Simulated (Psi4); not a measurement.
# C2H3IO (acetyl iodide): revPBE/def2-SVP (core potential)

Aim: the vertical singlet–triplet gap of C2H3IO (acetyl iodide) at revPBE/def2-SVP (core potential), from 2 runs. The job is set up through a QCSchema input.

Program for the calculation: Psi4 1.11.

3 further runs of the same task are left out: 3 that didn't finish.

## 1. The system as given

C2H3IO has 7 atoms, charge 0, and is taken as a singlet. SMILES: `CC(=O)I`. The coordinates come from a PBE0-D4/def2-TZVP relaxation.

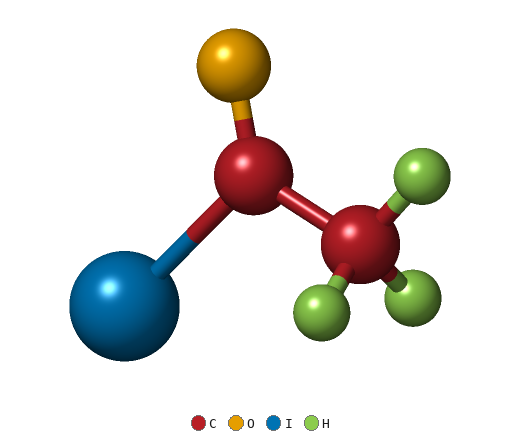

The structure, seen from a chosen angle (carbon red, oxygen amber, iodine blue, hydrogen green).

## 2. A single-point energy at revPBE/def2-SVP (core potential)

File input.json:

```json
{
 "schema_name": "qcschema_input",
 "schema_version": 1,
 "molecule": {
  "schema_name": "qcschema_molecule",
  "schema_version": 2,
  "symbols": ["C", "C", "O", "I", "H", "H", "H"],
  "geometry": [0.52415334, 1.22550629, 0.31424256, -0.05446191, -1.51735559, 0.01889726, 1.0646717, -3.24768332, 0.84703194, -3.45560988, -2.14185338, -2.28503793, 2.21373857, 1.4482861, 1.47256908, 0.79788016, 2.06352424, -1.5497455, -1.09035308, 2.16961346, 1.18204259],
  "molecular_charge": 0,
  "molecular_multiplicity": 1,
  "fix_symmetry": "c1",
  "fix_com": true,
  "fix_orientation": true
 },
 "driver": "energy",
 "model": {
  "method": "revpbe",
  "basis": "def2-SVP"
 },
 "keywords": {
  "puream": true,
  "e_convergence": 1e-09,
  "d_convergence": 1e-08,
  "scf_type": "pk",
  "dft_radial_points": 99,
  "dft_spherical_points": 590
 }
}
```

Launch:

```
$ psi4 --qcschema input.json -n 1 --memory 2200MB
```

stdout, cut to the lines that bear on the results:

```text
[...]
    !!!  WARNING: ECP capability is in beta. Please check occupations closely.  !!!
[...]
  Running in c1 symmetry.
[...]
  Nuclear repulsion =  172.521789890691906
[...]
  Multiplicity = 1
[...]
  Nalpha       = 24
  Nbeta        = 24
[...]
    Number of basis functions: 83
[...]
   @RKS iter   1:  -450.51844909905634   -2.62530e+00   9.18400e-03 DIIS/ADIIS
[...]
   @RKS iter  12:  -450.83181168111059   -2.50111e-12   6.70761e-09 DIIS
[...]
    Orbital Energies [Eh]
    ---------------------
    Doubly Occupied:
       1A    -18.812710     2A    -10.041906     3A     -9.946483
       4A     -6.600370     5A     -4.669155     6A     -4.656992
       7A     -4.655308     8A     -1.804981     9A     -1.801643
      10A     -1.800395    11A     -1.790338    12A     -1.790296
      13A     -1.006388    14A     -0.713171    15A     -0.634589
      16A     -0.493847    17A     -0.437111    18A     -0.433400
      19A     -0.421952    20A     -0.364034    21A     -0.363248
      22A     -0.245863    23A     -0.233985    24A     -0.224917
[...]
  @RKS Final Energy:  -450.83181168111059
   => Energetics <=
    Nuclear Repulsion Energy =            172.5217898906919061
    One-Electron Energy =               -1068.4995771611829696
    Two-Electron Energy =                 487.8838707011832412
    DFT Exchange-Correlation Energy =     -42.7378951118028070
    Empirical Dispersion Energy =           0.0000000000000000
    VV10 Nonlocal Energy =                  0.0000000000000000
    Total Energy =                       -450.8318116811105938
[...]
 Multipole Moments:
 ------------------------------------------------------------------------------------
     Multipole            Electronic (a.u.)      Nuclear  (a.u.)        Total (a.u.)
 ------------------------------------------------------------------------------------
 L = 1.  Multiply by 2.5417464519 to convert [e a0] to [Debye]
 Dipole X            :         73.4406323          -73.1334592            0.3071731
 Dipole Y            :         76.5740501          -75.5974731            0.9765770
 Dipole Z            :         47.4197865          -47.2459876            0.1737989
 Magnitude           :                                                    1.0383950
[...]
```

The result, in JSON:

```text
{
 "driver": "energy",
 "model": {
  "method": "revpbe",
  "basis": "def2-SVP"
 },
 "success": true,
 "return_result": -450.8318116811106,
 "properties": {
  "calcinfo_nbasis": 83,
  "calcinfo_nmo": 83,
  "calcinfo_nalpha": 24,
  "calcinfo_nbeta": 24,
  "calcinfo_natom": 7,
  "nuclear_repulsion_energy": 172.5217898906919,
  "return_energy": -450.8318116811106,
  "scf_one_electron_energy": -1068.499577161183,
  "scf_two_electron_energy": 487.88387070118324,
  "scf_xc_energy": -42.73789511180281,
  "scf_dipole_moment": [0.30717310867558467, 0.9765770414203416, 0.17379890223013916],
  "scf_total_energy": -450.8318116811106,
  "scf_iterations": 12
 }
}
```

It took 19 s on 1 thread of Intel Xeon Platinum 8259CL at 2.50GHz (Skylake/Cascade Lake), shared host; peak memory 1.1 GiB.

## 3. The triplet at the same level

File job.json:

```json
{
  "schema_name": "qcschema_input",
  "schema_version": 1,
  "molecule": {
    "schema_name": "qcschema_molecule",
    "schema_version": 2,
    "symbols": ["C", "C", "O", "I", "H", "H", "H"],
    "geometry": [0.52415334, 1.22550629, 0.31424256, -0.05446191, -1.51735559, 0.01889726, 1.0646717, -3.24768332, 0.84703194, -3.45560988, -2.14185338, -2.28503793, 2.21373857, 1.4482861, 1.47256908, 0.79788016, 2.06352424, -1.5497455, -1.09035308, 2.16961346, 1.18204259],
    "molecular_charge": 0,
    "molecular_multiplicity": 3,
    "fix_symmetry": "c1"
  },
  "driver": "energy",
  "model": {
    "method": "revpbe",
    "basis": "def2-SVP"
  },
  "keywords": {
    "reference": "uks",
    "puream": true,
    "e_convergence": 1e-09,
    "d_convergence": 1e-08,
    "scf_type": "pk",
    "dft_radial_points": 99,
    "dft_spherical_points": 590,
    "maxiter": 100
  }
}
```

Launch:

```
$ psi4 --qcschema job.json -n 1 --memory 2200MB
```

stdout, cut to the lines that bear on the results:

```text
[...]
    !!!  WARNING: ECP capability is in beta. Please check occupations closely.  !!!
[...]
  Running in c1 symmetry.
[...]
  Nuclear repulsion =  172.521789890691878
[...]
  Multiplicity = 3
[...]
  Nalpha       = 25
  Nbeta        = 23
[...]
    Number of basis functions: 83
[...]
   @UKS iter   1:  -450.34408433399841   -2.46536e+00   9.23694e-03 DIIS/ADIIS
[...]
   @UKS iter  25:  -450.67450836336690   -3.00702e-11   9.73649e-09 DIIS
[...]
   @S^2 Observed:                2.005728833E+00
[...]
    Orbital Energies [Eh]
    ---------------------
    Alpha Occupied:
       1A    -18.822256     2A     -9.967024     3A     -9.937369
       4A     -6.635755     5A     -4.708517     6A     -4.690479
       7A     -4.688321     8A     -1.843579     9A     -1.838998
      10A     -1.837037    11A     -1.822402    12A     -1.822378
      13A     -1.012222    14A     -0.699456    15A     -0.655361
      16A     -0.489813    17A     -0.443789    18A     -0.418538
      19A     -0.417747    20A     -0.363216    21A     -0.352262
      22A     -0.278049    23A     -0.255756    24A     -0.254702
      25A     -0.073218
    Alpha Virtual:
[...]
  @UKS Final Energy:  -450.67450836336690
   => Energetics <=
    Nuclear Repulsion Energy =            172.5217898906918776
    One-Electron Energy =               -1068.0090754244722575
    Two-Electron Energy =                 487.5763871316150926
    DFT Exchange-Correlation Energy =     -42.7636099612016523
    Empirical Dispersion Energy =           0.0000000000000000
    VV10 Nonlocal Energy =                  0.0000000000000000
    Total Energy =                       -450.6745083633668969
[...]
 Multipole Moments:
 ------------------------------------------------------------------------------------
     Multipole            Electronic (a.u.)      Nuclear  (a.u.)        Total (a.u.)
 ------------------------------------------------------------------------------------
 L = 1.  Multiply by 2.5417464519 to convert [e a0] to [Debye]
 Dipole X            :        -44.0161176           43.7940680           -0.2220496
 Dipole Y            :        -14.5645391           15.2296696            0.6651305
 Dipole Z            :        -29.5777924           29.3973935           -0.1803988
 Magnitude           :                                                    0.7240500
[...]
```

The result, in JSON:

```text
{
 "driver": "energy",
 "model": {
  "method": "revpbe",
  "basis": "def2-SVP"
 },
 "success": true,
 "return_result": -450.6745083633669,
 "properties": {
  "calcinfo_nbasis": 83,
  "calcinfo_nmo": 83,
  "calcinfo_nalpha": 25,
  "calcinfo_nbeta": 23,
  "calcinfo_natom": 7,
  "nuclear_repulsion_energy": 172.52178989069188,
  "return_energy": -450.6745083633669,
  "scf_one_electron_energy": -1068.0090754244723,
  "scf_two_electron_energy": 487.5763871316151,
  "scf_xc_energy": -42.76360996120165,
  "scf_dipole_moment": [-0.22204955386539638, 0.6651305201308748, -0.18039882781991068],
  "scf_total_energy": -450.6745083633669,
  "scf_iterations": 25
 }
}
```

Wall time 50 s (1 thread of Intel Xeon Platinum 8259CL at 2.50GHz (Skylake/Cascade Lake), shared host); peak memory 1.1 GiB.

## 4. Summary of results

At revPBE/def2-SVP (core potential):

| quantity | value |
| --- | --- |
| singlet: total energy | -450.83181 Eh |
| singlet: dipole moment | 2.64 D |
| singlet: HOMO energy | -6.12 eV |
| singlet: LUMO energy | -2.11 eV |
| singlet: HOMO–LUMO gap | 4.01 eV |
| triplet: total energy | -450.67451 Eh |
| triplet: dipole moment | 1.84 D |
| triplet: HOMO energy (highest over α and β) | -1.99 eV |
| triplet: ⟨S²⟩ | 2.006 |
| vertical energy of the triplet above the singlet | 4.280 eV |

**Reading.** At this shape the triplet lies 4.28 eV (99 kcal/mol) above the singlet.
